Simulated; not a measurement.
# Nb3CdB: a trial structure relaxed, part 2 of 4

The task: take a trial cell of Nb3CdB to zero force and stress.

DFT PBE, scalar-relativistic, plane waves, PAW. Earlier steps stand in the parts before.

## (3) Rough relaxation on the coarse mesh

input.yaml

```yaml
crystal:
  lattice:
    - [3.5336189, 0.0, 0.0]
    - [-1.76680945, 3.06020373, 0.0]
    - [0.0, 0.0, 7.15384237]
  atoms:
    - { symbol: Nb, position: [0.33333333, 0.66666667, 0.32461939] }
    - { symbol: Nb, position: [0.66666667, 0.33333333, 0.32461939] }
    - { symbol: Nb, position: [0.0, 0.0, 0.62092817] }
    - { symbol: Cd, position: [0.0, 0.0, 0.9078173] }
    - { symbol: B, position: [0.0, 0.0, 0.15494354] }
basis:
  ecutwfc: 420
kpoints:
  mp_grid: { grid: [6, 6, 4] }
hamiltonian:
  xc: pbe
scf:
  occupations: { method: gaussian, width: 0.1 }
  lower_state_search: "off"
output:
  forces: true
  stress: true
  eigenvalues: true
relax:
  adjacent_minimum: "off"
  f_tol: 0.04
  max_steps: 70
  cell: { stress_tol: 0.4 }
```

On the command line:

```
$ dft run input.yaml --threads 1 --pin off --max-ram 2560MiB --backend cpu --events-out ev --progress --plain --runs-dir out
```

The program printed:

```text
Warning: RAYON_NUM_THREADS=1 ignored (pool sized by the plan → 1); use --threads N
Engine: dft, aarch64-unknown-linux-gnu
Pseudopotentials: kind: paw
Pseudopotential: Nb, paw, valence charge 13, recommended cutoff 420 eV (normal), Nb.paw
Pseudopotential: Cd, paw, valence charge 20, recommended cutoff 420 eV (normal), Cd.paw
Pseudopotential: B, paw, valence charge 3, recommended cutoff 420 eV (normal), B.paw
Functional definition: PBE
  parameter kappa = 0.804
  parameter beta = 0.06672455060314922
  exchange = pbe_x(kappa = kappa, mu = beta*pi^2/3)
  correlation = pbe_c(beta = beta)
Crystal: 5 atoms, lattice volume = 77.359 Å³
Basis set: ecut = 420 eV, 1517 PW (Γ), exchange–correlation on 48×48×96 points (8 copies of the dense FFT grid, shifted against one another)
Bands: 38, of which v1, the nominal top of the filled ones, is band 31 counted from 1 (30 counted from 0)
Symmetry: 12 space group operations
Space group: P6mm (ITA 183), of the structure as read, at distance tolerance 4.3e-5 Å
k-points: 21 of 144 (time reversal used)
Non-local potential: Nb, projectors of the file, l = 0: 3, l = 1: 2, l = 2: 2, l = 3: 1
Non-local potential: Cd, projectors of the file, l = 0: 3, l = 1: 2, l = 2: 2, l = 3: 1
Non-local potential: B, projectors of the file, l = 0: 2, l = 1: 2, l = 2: 1
PAW form: soft (Blöchl's): semilocal exchange-correlation on the pseudo side does not see the compensation charge
PAW one-centre angular grid: Nb, 590 points (default); XC on 64 Gauss nodes
PAW one-centre angular grid: Cd, 590 points (default); XC on 64 Gauss nodes
PAW one-centre angular grid: B, 110 points (default); XC on 64 Gauss nodes
Initial density: superposition of atomic densities (neutral atoms: chi_scale 0, normalization atom), corrected by the library's trained network
Initial wavefunctions: pseudopotential atomic-orbital guess
Functional: x = pbe(κ = 0.804, μ = 0.2195149727645171), c = pbe(β = 0.06672455060314922)
SCF iter   1: F=—  HF=-22050.115360 eV  |F-HF|=—  |Δ(HF+E_count)|=         —  Δρ=1.88e-2  dr2=5.65e-1  ethr=1.77e-3  ⟨swp⟩=5.7  Hψ=3099  notcnv=0  defer=1
preconditioner: auto → Kerker (q_TF=auto, 2.629 Å⁻¹)  [metal: Δε(μ)=0.034 eV  Ē_g=7.812 eV  σ=0.100 eV  W_gap=0.19  n_scr=22 (ndim 8)  ℏωp=23.1 eV  f_vac=0.000  D(μ)=3.60/eV (n_scr^D=36)]
SCF iter   2: F=—  HF=-22050.066271 eV  |F-HF|=—  |Δ(HF+E_count)|=   4.91e-2  Δρ=9.95e-3  dr2=1.56e-1  ethr=9.11e-4  ⟨swp⟩=1.6  Hψ=994  notcnv=0  defer=18
SCF iter   3: F=—  HF=-22050.052559 eV  |F-HF|=—  |Δ(HF+E_count)|=   1.37e-2  Δρ=1.53e-3  dr2=1.13e-3  ethr=2.52e-4  ⟨swp⟩=2.7  Hψ=1101  notcnv=0  defer=18
SCF iter   4: F=—  HF=-22050.052673 eV  |F-HF|=—  |Δ(HF+E_count)|=   1.15e-4  Δρ=2.98e-4  dr2=9.28e-5  ethr=1.83e-6  ⟨swp⟩=2.6  Hψ=1309  notcnv=0  defer=18
SCF iter   5: F=—  HF=-22050.052539 eV  |F-HF|=—  |Δ(HF+E_count)|=   1.35e-4  Δρ=1.07e-4  dr2=1.55e-5  ethr=1.50e-7  ⟨swp⟩=2.0  Hψ=1046  notcnv=0  defer=21
SCF iter   6: F=—  HF=-22050.052537 eV  |F-HF|=—  |Δ(HF+E_count)|=   1.46e-6  Δρ=4.13e-5  dr2=2.70e-6  ethr=2.49e-8  ⟨swp⟩=2.0  Hψ=1414  notcnv=0  defer=21
SCF iter   7: F=—  HF=-22050.052537 eV  |F-HF|=—  |Δ(HF+E_count)|=   3.84e-7  Δρ=1.45e-5  dr2=5.04e-7  ethr=4.35e-9  ⟨swp⟩=2.0  Hψ=1294  notcnv=0  defer=21
SCF iter   8: F=-22050.052537 eV  HF=-22050.052537 eV  |F-HF|=2.32e-8  |Δ(HF+E_count)|=   8.34e-8  Δρ=3.44e-6  dr2=3.31e-8  ethr=1.61e-10  ⟨swp⟩=9.6  Hψ=2884  notcnv=0
SCF 1 converged in 8 iterations: F = -22050.052537 eV  dr2 = 3.31e-8
relax step   1: F+E_penalty+E_count = -22050.05253690 eV  Δ(F+E_penalty+E_count) = +0.000e0 eV  max|allowed force component| = 1.521e1 eV/Å  Δτ_max = 0.0000 Å  P = +88.033 GPa  Ω = 77.359 Å³  (8 SCF iters, dr2 threshold 1.00e-7 eV, accepted)
Crystal: 5 atoms, lattice volume = 86.861 Å³
Basis set: ecut = 420 eV, 1729 PW (Γ), exchange–correlation on 48×48×96 points (8 copies of the dense FFT grid, shifted against one another)
Initial density: handed on by an earlier stage of this run
Initial wavefunctions: those handed on with the density
SCF iter   1: F=—  HF=-22056.752064 eV  |F-HF|=—  |Δ(HF+E_count)|=         —  Δρ=2.38e-2  dr2=1.97e0  ethr=3.10e-3  ⟨swp⟩=7.1  Hψ=3119  notcnv=0
preconditioner: auto → Kerker (q_TF=auto, 2.579 Å⁻¹)  [metal: Δε(μ)=0.021 eV  Ē_g=7.431 eV  σ=0.100 eV  W_gap=0.12  n_scr=24 (ndim 8)  ℏωp=21.8 eV  f_vac=0.002  D(μ)=3.43/eV (n_scr^D=36)]
SCF iter   2: F=—  HF=-22056.593416 eV  |F-HF|=—  |Δ(HF+E_count)|=   1.59e-1  Δρ=1.32e-2  dr2=7.12e-1  ethr=3.10e-3  ⟨swp⟩=1.1  Hψ=968  notcnv=0  defer=3
SCF iter   3: F=—  HF=-22056.510381 eV  |F-HF|=—  |Δ(HF+E_count)|=   8.30e-2  Δρ=2.46e-3  dr2=2.63e-2  ethr=1.15e-3  ⟨swp⟩=2.0  Hψ=960  notcnv=0  defer=30
SCF iter   4: F=—  HF=-22056.506747 eV  |F-HF|=—  |Δ(HF+E_count)|=   3.63e-3  Δρ=1.18e-3  dr2=6.07e-3  ethr=4.24e-5  ⟨swp⟩=1.5  Hψ=989  notcnv=0  defer=31
SCF iter   5: F=—  HF=-22056.505665 eV  |F-HF|=—  |Δ(HF+E_count)|=   1.08e-3  Δρ=4.52e-4  dr2=7.03e-4  ethr=9.78e-6  ⟨swp⟩=1.9  Hψ=940  notcnv=0  defer=31
SCF iter   6: F=—  HF=-22056.505559 eV  |F-HF|=—  |Δ(HF+E_count)|=   1.05e-4  Δρ=1.29e-4  dr2=3.53e-5  ethr=1.13e-6  ⟨swp⟩=2.0  Hψ=1040  notcnv=0  defer=31
SCF iter   7: F=—  HF=-22056.505489 eV  |F-HF|=—  |Δ(HF+E_count)|=   7.02e-5  Δρ=3.89e-5  dr2=1.20e-6  ethr=5.70e-8  ⟨swp⟩=2.0  Hψ=1083  notcnv=0  defer=31
SCF iter   8: F=-22056.505489 eV  HF=-22056.505489 eV  |F-HF|=8.80e-9  |Δ(HF+E_count)|=   4.41e-7  Δρ=8.51e-6  dr2=9.19e-8  ethr=8.06e-10  ⟨swp⟩=9.7  Hψ=3320  notcnv=0
SCF 2 converged in 8 iterations: F = -22056.505489 eV  dr2 = 9.19e-8
relax step   2: F+E_penalty+E_count = -22056.50548941 eV  Δ(F+E_penalty+E_count) = -6.453e0 eV  max|allowed force component| = 6.241e0 eV/Å  Δτ_max = 0.1950 Å  P = +46.269 GPa  Ω = 86.861 Å³  energy of the carried Pulay correction = -4.608e-3 eV  (8 SCF iters, dr2 threshold 5.00e-7 eV, accepted)
Crystal: 5 atoms, lattice volume = 97.147 Å³
Basis set: ecut = 420 eV, 1885 PW (Γ), exchange–correlation on 48×48×96 points (8 copies of the dense FFT grid, shifted against one another)
iter 1 solved again at ethr=2.83e-3 eV; its pass at ethr=3.10e-3 eV (dr2=1.75e0 eV) is discarded
SCF iter   1: F=—  HF=-22059.666548 eV  |F-HF|=—  |Δ(HF+E_count)|=         —  Δρ=1.84e-2  dr2=1.77e0  ethr=2.83e-3  ⟨swp⟩=1.0  Hψ=3968  notcnv=0
preconditioner: auto → Kerker (q_TF=auto, 2.532 Å⁻¹)  [metal: Δε(μ)=0.096 eV  Ē_g=6.808 eV  σ=0.100 eV  W_gap=0.46  n_scr=36 (ndim 8)  ℏωp=20.6 eV  f_vac=0.009  D(μ)=4.64/eV (n_scr^D=36)]
SCF iter   2: F=—  HF=-22059.546173 eV  |F-HF|=—  |Δ(HF+E_count)|=   1.20e-1  Δρ=1.01e-2  dr2=6.33e-1  ethr=2.83e-3  ⟨swp⟩=1.0  Hψ=799  notcnv=0
preconditioner: auto → Resta (q_TF=auto, 2.532 Å⁻¹)  ε∞=10.5  [insulator: Δε(μ)=0.102 eV  Ē_g=6.712 eV  σ=0.100 eV  W_gap=0.51  n_scr=36 (ndim 8)  ℏωp=20.6 eV  f_vac=0.009  D(μ)=5.17/eV (n_scr^D=36)  ε∞_Penn≈10.5]
SCF iter   3: F=—  HF=-22059.475432 eV  |F-HF|=—  |Δ(HF+E_count)|=   7.07e-2  Δρ=2.19e-3  dr2=1.27e-2  ethr=1.02e-3  ⟨swp⟩=2.0  Hψ=1006  notcnv=0  defer=3
SCF iter   4: F=—  HF=-22059.473299 eV  |F-HF|=—  |Δ(HF+E_count)|=   2.13e-3  Δρ=1.07e-3  dr2=2.23e-3  ethr=2.05e-5  ⟨swp⟩=2.0  Hψ=1186  notcnv=0  defer=4
SCF iter   5: F=—  HF=-22059.472861 eV  |F-HF|=—  |Δ(HF+E_count)|=   4.38e-4  Δρ=3.33e-4  dr2=2.73e-4  ethr=3.59e-6  ⟨swp⟩=2.0  Hψ=1101  notcnv=0  defer=4
SCF iter   6: F=—  HF=-22059.472836 eV  |F-HF|=—  |Δ(HF+E_count)|=   2.58e-5  Δρ=9.22e-5  dr2=1.07e-5  ethr=4.41e-7  ⟨swp⟩=2.0  Hψ=981  notcnv=0  defer=4
SCF iter   7: F=—  HF=-22059.472841 eV  |F-HF|=—  |Δ(HF+E_count)|=   5.83e-6  Δρ=2.22e-5  dr2=5.79e-7  ethr=1.73e-8  ⟨swp⟩=2.0  Hψ=1030  notcnv=0  defer=4
SCF iter   8: F=-22059.472842 eV  HF=-22059.472842 eV  |F-HF|=8.37e-10  |Δ(HF+E_count)|=   5.78e-7  Δρ=4.78e-6  dr2=2.96e-8  ethr=8.06e-10  ⟨swp⟩=8.2  Hψ=3140  notcnv=0
SCF 3 converged in 8 iterations: F = -22059.472842 eV  dr2 = 2.96e-8
relax step   3: F+E_penalty+E_count = -22059.47284207 eV  Δ(F+E_penalty+E_count) = -2.967e0 eV  max|allowed force component| = 3.388e0 eV/Å  Δτ_max = 0.1093 Å  P = +21.663 GPa  Ω = 97.147 Å³  energy of the carried Pulay correction = -9.036e-3 eV  (8 SCF iters, dr2 threshold 5.00e-7 eV, accepted)
[... from here on, the SCF cycles and remarks between the steps are left out ...]
relax step   4: F+E_penalty+E_count = -22061.21588989 eV  Δ(F+E_penalty+E_count) = -1.743e0 eV  max|allowed force component| = 1.913e0 eV/Å  Δτ_max = 0.1773 Å  P = +11.355 GPa  Ω = 104.591 Å³  energy of the carried Pulay correction = -1.193e-2 eV  (8 SCF iters, dr2 threshold 5.00e-7 eV, accepted)
relax step   5: F+E_penalty+E_count = -22061.94125646 eV  Δ(F+E_penalty+E_count) = -7.254e-1 eV  max|allowed force component| = 4.193e-1 eV/Å  Δτ_max = 0.1970 Å  P = +2.761 GPa  Ω = 111.679 Å³  energy of the carried Pulay correction = -1.448e-2 eV  (8 SCF iters, dr2 threshold 5.00e-7 eV, accepted)
relax step   6: F+E_penalty+E_count = -22061.97766787 eV  Δ(F+E_penalty+E_count) = -3.641e-2 eV  max|allowed force component| = 2.348e-1 eV/Å  Δτ_max = 0.0488 Å  P = -2.162 GPa  Ω = 117.499 Å³  energy of the carried Pulay correction = -1.644e-2 eV  (7 SCF iters, dr2 threshold 5.00e-7 eV, accepted)
relax step   7: F+E_penalty+E_count = -22061.99185001 eV  Δ(F+E_penalty+E_count) = -1.418e-2 eV  max|allowed force component| = 2.637e-1 eV/Å  Δτ_max = 0.0227 Å  P = +0.456 GPa  Ω = 114.765 Å³  energy of the carried Pulay correction = -1.554e-2 eV  (7 SCF iters, dr2 threshold 5.00e-7 eV, accepted)
relax step   8: F+E_penalty+E_count = -22061.99557633 eV  Δ(F+E_penalty+E_count) = -3.726e-3 eV  max|allowed force component| = 4.145e-2 eV/Å  Δτ_max = 0.0162 Å  P = +0.065 GPa  Ω = 114.989 Å³  energy of the carried Pulay correction = -1.561e-2 eV  (6 SCF iters, dr2 threshold 5.00e-7 eV, accepted)
relax step   9: F+E_penalty+E_count = -22061.99579380 eV  Δ(F+E_penalty+E_count) = -2.175e-4 eV  max|allowed force component| = 5.007e-3 eV/Å  Δτ_max = 0.0031 Å  P = -0.002 GPa  Ω = 115.092 Å³  energy of the carried Pulay correction = -1.565e-2 eV  (5 SCF iters, dr2 threshold 1.07e-7 eV, accepted)
relax step  10: F+E_penalty+E_count = -22062.14743330 eV  Δ(F+E_penalty+E_count) = -1.516e-1 eV  max|allowed force component| = 9.195e-3 eV/Å  Δτ_max = 0.0000 Å  P = +2.068 GPa  Ω = 115.092 Å³  stress off target by 2.82e0 GPa  SCF on the basis re-selected at this cell (its energy is not comparable with the rows above)  (8 SCF iters)
relax step  11: F+E_penalty+E_count = -22062.17417277 eV  Δ(F+E_penalty+E_count) = -2.674e-2 eV  max|allowed force component| = 2.494e-2 eV/Å  Δτ_max = 0.0186 Å  P = +0.560 GPa  Ω = 117.426 Å³  energy of the carried Pulay correction = -7.231e-4 eV  (6 SCF iters, dr2 threshold 5.00e-7 eV, accepted)
relax step  12: F+E_penalty+E_count = -22062.17743761 eV  Δ(F+E_penalty+E_count) = -3.265e-3 eV  max|allowed force component| = 9.076e-3 eV/Å  Δτ_max = 0.0143 Å  P = +0.057 GPa  Ω = 118.464 Å³  energy of the carried Pulay correction = -1.064e-3 eV  (6 SCF iters, dr2 threshold 5.00e-7 eV, accepted)
iter 1 solved again at ethr=1.03e-7 eV; its pass at ethr=3.10e-3 eV (dr2=6.39e-5 eV) is discarded
SCF iter   1: F=—  HF=-22062.178479 eV  |F-HF|=—  |Δ(HF+E_count)|=         —  Δρ=6.78e-5  dr2=7.67e-7  ethr=1.03e-7  ⟨swp⟩=4.0  Hψ=5387  notcnv=0
preconditioner: auto → LDOS  [metal: Δε(μ)=0.060 eV  Ē_g=5.893 eV  σ=0.100 eV  W_gap=0.31  n_scr=34 (ndim 8)  ℏωp=18.7 eV  f_vac=0.075  D(μ)=6.97/eV (n_scr^D=66)  β→1.0]
SCF iter   2: F=—  HF=-22062.178474 eV  |F-HF|=—  |Δ(HF+E_count)|=   5.86e-6  Δρ=2.18e-5  dr2=3.78e-7  ethr=1.24e-9  ⟨swp⟩=2.1  Hψ=1449  notcnv=0
SCF iter   3: F=—  HF=-22062.178473 eV  |F-HF|=—  |Δ(HF+E_count)|=   1.34e-7  Δρ=1.04e-5  dr2=8.46e-8  ethr=6.09e-10  ⟨swp⟩=2.0  Hψ=1423  notcnv=0
SCF iter   4: F=—  HF=-22062.178473 eV  |F-HF|=—  |Δ(HF+E_count)|=  2.76e-10  Δρ=2.36e-6  dr2=4.91e-9  ethr=1.36e-10  ⟨swp⟩=2.0  Hψ=1288  notcnv=0
SCF iter   5: F=-22062.178473 eV  HF=-22062.178473 eV  |F-HF|=4.58e-10  |Δ(HF+E_count)|=   1.41e-9  Δρ=7.67e-7  dr2=7.64e-10  ethr=5.16e-12  ⟨swp⟩=5.7  Hψ=2788  notcnv=0
SCF 13 converged in 5 iterations: F = -22062.178473 eV  dr2 = 7.64e-10
relax step  13: F+E_penalty+E_count = -22062.17847347 eV  Δ(F+E_penalty+E_count) = -1.036e-3 eV  max|allowed force component| = 9.100e-3 eV/Å  Δτ_max = 0.0000 Å  P = +0.053 GPa  Ω = 118.464 Å³  stress off target by 8.78e-2 GPa  SCF on the basis re-selected at this cell (its energy is not comparable with the rows above)  (5 SCF iters)
basis re-selected at this cell: Δ(F+E_penalty+E_count) = -1.036e-3 eV, ΔP = -0.004 GPa vs the last step (what re-selecting the basis moved, of the pressure what is left beyond the Pulay correction that the steps carried, after the strain that the cell walked since its last selection, with what the two solves' SCF thresholds leave and, on support functions, any second-order correction that the steps lacked; it is no measure of the basis error at this ecutwfc). This SCF's stress stands 8.78e-2 GPa from its target on what of the cell is left free (relax.cell.stress_tol is 4.00e-1 GPa) and its largest allowed force component is 9.10e-3 eV/Å (relax.f_tol is 4.00e-2 eV/Å): within both
SCF converged after 5 iterations
Free energy (F): -22062.178473 eV
Harris-Foulkes:  -22062.178473 eV  (|F-HF|=4.58e-10)
Internal energy: -22062.143636 eV  (E = F + TS)
E sigma→0 (E₀):  -22062.161055 eV
Entropy (-TS):   -0.034837 eV (-6.967 meV/atom)
Fermi energy:    10.343133 eV
--- Per-component energies (eV) ---
  E_band       = -968.757075
  E_kinetic    = 1732.854868
  E_local      = -7667.415144  (includes V_loc(G=0)·N_el)
  E_nonlocal   = 407.689422
  E_hartree    = 3158.298211
  E_xc         = -731.388413
  E_vxc        = -893.118963  (∫ρ·V_xc dr)
  E_paw        = -13381.978948  (= ΣΔE_a)
  E_vpaw       = -865.364591  (= ΣTr[D̂ρ^β])
  E_aug_tail   = 0.000029  (compensation charges beyond the density's cutoff)
  E_ewald      = -5580.203661
  E_smearing   = -0.034837  (= −TS)
  E_closure    = -0.000000  (closes the sum)
  Σ components = -22062.178473   (vs F -22062.178473, Δ=0.00e0)
--- Forces (eV/Å), atoms counted from 1 ---
  atom   1  Nb     0.00000000     0.00000000    -0.00261733
  atom   2  Nb    -0.00000000    -0.00000000    -0.00261733
  atom   3  Nb    -0.00000000     0.00000000    -0.00909586
  atom   4  Cd     0.00000000     0.00000000     0.00904040
  atom   5  B     -0.00000000     0.00000000     0.00530894
  max |Σ_I F_I| component: 1.88e-5 eV/Å
--- Stress (GPa, compression-positive) ---
        0.087782       0.000000      -0.000000
        0.000000       0.087782      -0.000000
       -0.000000      -0.000000      -0.015077
  P = ⅓ Tr σ = 0.0535 GPa (0.535 kbar)
--- Band table (eV; the first three rows and the last of 21) ---
  k-point 0: bands = ["-91.9739", "-53.0371", "-53.0141", "-53.0141", "-45.0926", "-44.6662", "-43.9667", "-21.5471", "-21.5471", "-21.1822", "-21.1355", "-21.1355", "-20.5523", "-20.0106", "-19.6993", "-19.6993", "1.2240", "2.1496", "2.1496", "2.2227", "2.2227", "2.6269", "6.0809", "6.7658", "6.7658", "7.4639", "8.2301", "8.2301", "8.4424", "10.4943", "10.4943", "10.8140", "10.8140", "11.4303", "11.8289", "11.8289", "12.9501", "13.5890"]
  k-point 1: bands = ["-91.9739", "-53.0371", "-53.0141", "-53.0141", "-45.0926", "-44.6662", "-43.9667", "-21.5471", "-21.5471", "-21.1821", "-21.1355", "-21.1355", "-20.5524", "-20.0106", "-19.6993", "-19.6993", "1.3085", "2.1520", "2.1520", "2.2226", "2.2226", "2.5292", "5.8472", "6.7404", "6.7404", "7.3733", "8.2309", "8.2309", "9.0568", "10.5879", "10.5879", "10.8145", "10.8145", "11.4244", "11.8306", "11.8306", "12.9611", "13.4653"]
  k-point 2: bands = ["-91.9739", "-53.0371", "-53.0141", "-53.0141", "-45.0926", "-44.6662", "-43.9667", "-21.5471", "-21.5471", "-21.1820", "-21.1355", "-21.1355", "-20.5525", "-20.0106", "-19.6993", "-19.6993", "1.4110", "2.1543", "2.1543", "2.2224", "2.2224", "2.4111", "5.6671", "6.7156", "6.7156", "7.3224", "8.2318", "8.2318", "9.6542", "10.6870", "10.6870", "10.8150", "10.8150", "11.3996", "11.8322", "11.8322", "12.9723", "13.3384"]
  k-point 20: bands = ["-91.9739", "-53.0370", "-53.0143", "-53.0143", "-45.0837", "-44.3302", "-44.3302", "-21.8882", "-21.1937", "-21.1937", "-21.0741", "-20.5956", "-20.5956", "-20.2756", "-20.2756", "-19.3811", "1.5539", "2.1127", "2.1127", "2.2566", "2.2566", "2.9325", "6.2606", "7.5378", "7.5378", "8.7471", "8.8255", "8.8255", "9.1709", "9.1709", "9.4807", "9.8855", "9.8855", "11.2475", "11.3455", "11.3455", "12.2353", "12.2353"]
--- Relaxed structure (11 steps of the walk, 11 accepted, 2 SCFs on fresh bases) ---
  F+E_penalty+E_count = -22062.17847347 eV   max|allowed force component| = 9.100e-3 eV/Å   (the final SCF, on the basis selected at the relaxed cell)
  cell:  # Å, volume = 118.4637 Å³
    - [4.29463808998881, -8.51835595220957e-34, 8.51835595220957e-34]
    - [-2.147319044994405, 3.7192656859905897, -4.633796978019607e-34]
    - [1.7245486144638713e-33, -8.757473432824348e-35, 7.41654058547755]
  atoms:
    - { symbol: Nb, position: [0.33333333333333337, 0.6666666666666667, 0.3082779840157326] }
    - { symbol: Nb, position: [0.6666666666666665, 0.33333333333333337, 0.3082779840157326] }
    - { symbol: Nb, position: [4.393163154389427e-34, -1.6782585847951835e-34, 0.5413004263011857] }
    - { symbol: Cd, position: [5.086950989931816e-35, -1.6036588260553174e-50, 0.9338247656033279] }
    - { symbol: B, position: [-3.8450267022193823e-34, -1.258693938596388e-34, 0.24124663006402122] }
```

It took 92 s on 1 thread of Arm Neoverse V1, shared host; peak memory 0.4 GiB.

The steps of the relaxation:

| step | E - E(step 1) (eV/cell) | largest force component (eV/Å) | pressure (GPa) | volume (Å³) |
| --- | --- | --- | --- | --- |
| 1 | 0.0000 | 15.2054 | 88.03 | 77.36 |
| 2 | -6.4530 | 6.2409 | 46.27 | 86.86 |
| 3 | -9.4203 | 3.3882 | 21.66 | 97.15 |
| 4 | -11.1634 | 1.9134 | 11.36 | 104.59 |
| 5 | -11.8887 | 0.4193 | 2.76 | 111.68 |
| 6 | -11.9251 | 0.2348 | -2.16 | 117.50 |
| 7 | -11.9393 | 0.2637 | 0.46 | 114.76 |
| 8 | -11.9430 | 0.0415 | 0.07 | 114.99 |
| 9 | -11.9433 | 0.0050 | 0.00 | 115.09 |
| 10 | -12.0949 | 0.0092 | 2.07 | 115.09 |
| 11 | -12.1216 | 0.0249 | 0.56 | 117.43 |
| 12 | -12.1249 | 0.0091 | 0.06 | 118.46 |
| 13 | -12.1259 | 0.0091 | 0.05 | 118.46 |

Step 1 is the start. Steps 10, 13 each repeat the geometry before them on a plane-wave basis chosen anew, so the energy can jump there without any move.

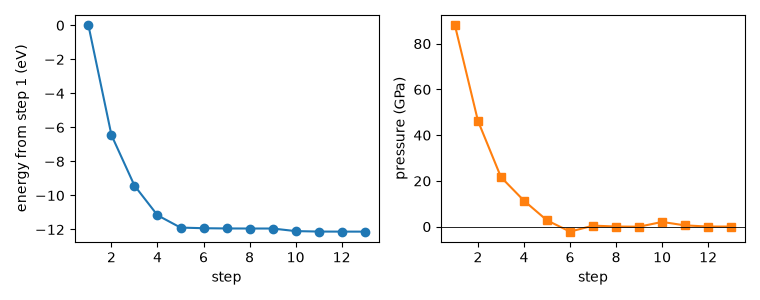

Energy and pressure along the relaxation.

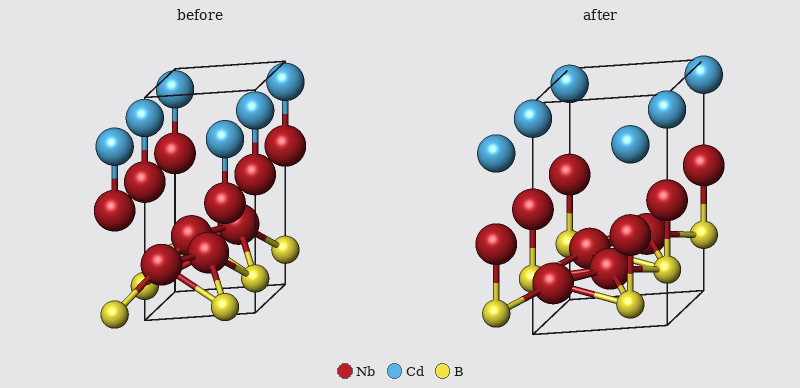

The structure before (left) and after (right) the relaxation, drawn at the same scale.

|  | before | after | change |
| --- | --- | --- | --- |
| a (Å) | 3.534 | 4.295 | +21.5 % |
| b (Å) | 3.534 | 4.295 | +21.5 % |
| c (Å) | 7.154 | 7.417 | +3.7 % |
| volume (Å³/atom) | 15.47 | 23.69 | +53.1 % |
| shortest distance (Å) | 1.768 | 2.225 | +25.9 % |
| space group (0.01 Å) | P6mm | P6mm | same |

Forces and stress were held to the start's 12 operations: a distortion of lower symmetry was not tested.

(Part 2 of 4 ends here.)
